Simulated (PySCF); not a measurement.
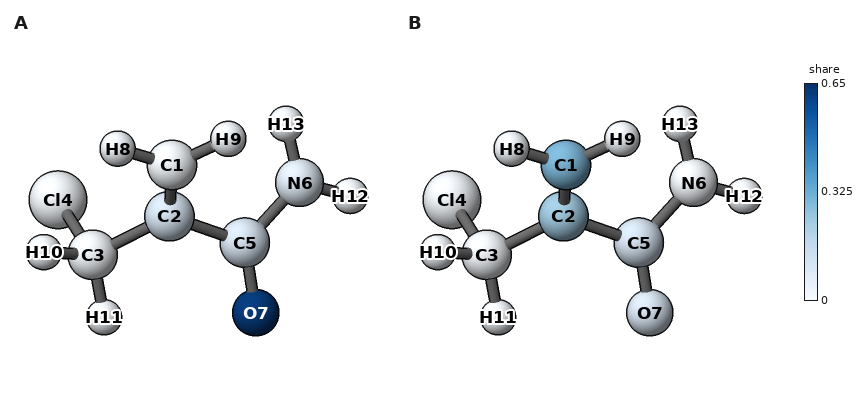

Each panel colours the atoms by their Löwdin share in one orbital (up to four of the largest shares; other atoms are shown as zero). The computed structure is the end point of a GFN2-xTB optimisation. No frequency run is at hand to confirm it as a minimum. Computed with PBE0/def2-SVPD (PySCF 2.14.0).

Question: The panels show the HOMO, LUMO, in some order. Which is which?

Answer: A: HOMO, −7.76 eV; O7 0.61, C2 0.10, C5 0.09, N6 0.07
B: LUMO, −1.35 eV; C1 0.29, C2 0.23, C5 0.09, O7 0.09

The TDDFT PBE0/def2-SVPD run behind this (13 atoms in its input) needed 72 s of wall time on one thread (processor not recorded).
